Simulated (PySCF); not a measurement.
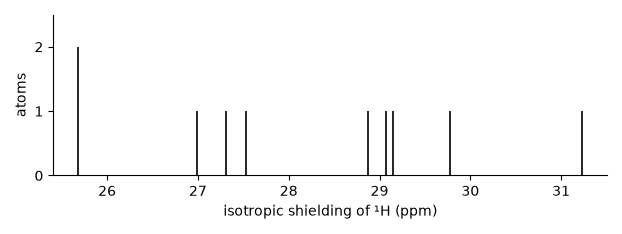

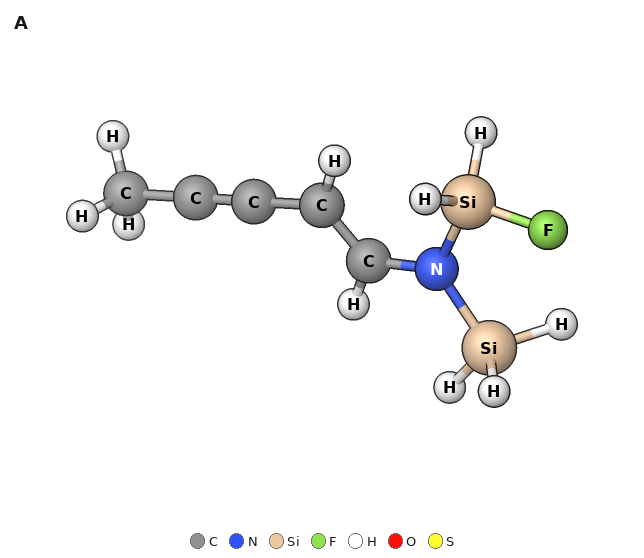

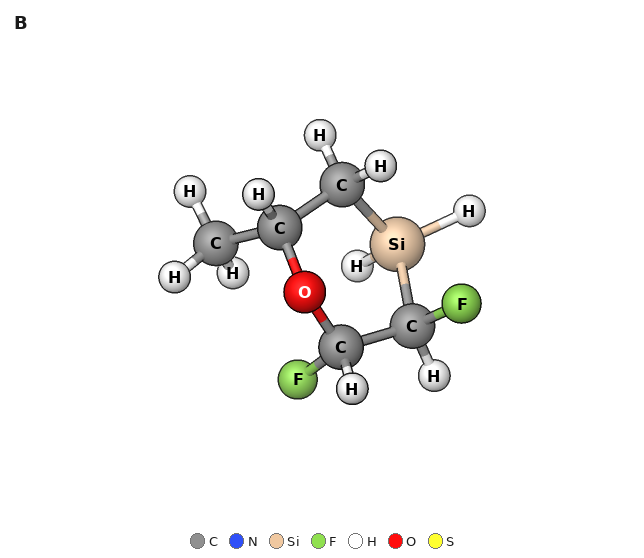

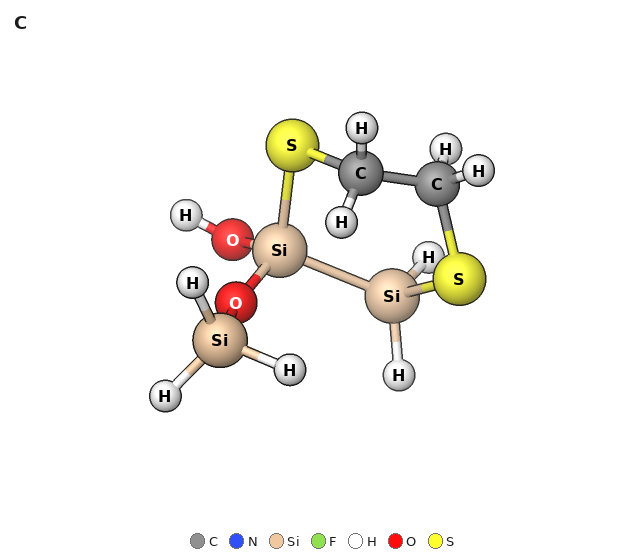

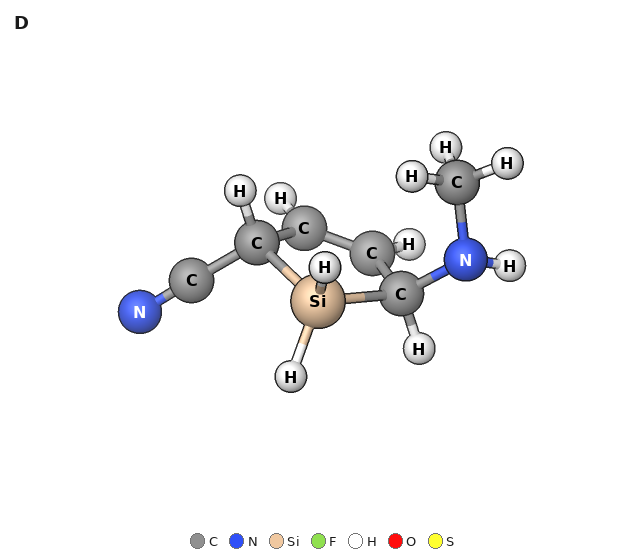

The sticks are computed shieldings of one of the molecules, for one fixed geometry (GFN2-xTB) with near-equal lines merged to their mean. Low shielding means a high chemical shift. Method: GIAO PBE0/pcSseg-1 NMR shielding, non-relativistic, gas phase (PySCF 2.14.0).

Which molecule gives this pattern?

D, `CN[C@@H]1C=C[C@@H](C#N)[SiH2]1`. Its 10 H atoms give lines at 25.68 (2 atoms), 26.99, 27.31, 27.53, 28.87, 29.07, 29.15, 29.78, 31.23 ppm.

The geometry is semi-empirical. Around Si such bond lengths and angles can be off by a tenth of an ångström or more and by several degrees, and values that hang on the shape move with them.

Timing: 4 timed runs behind this (PBE0/pcSseg-1 NMR shielding; inputs of 19 atoms) needed 32 to 80 s of wall time each, on one thread of Intel Xeon 6975P-C or Intel Xeon Platinum 8375C. The hosts were shared, so the times are rough.
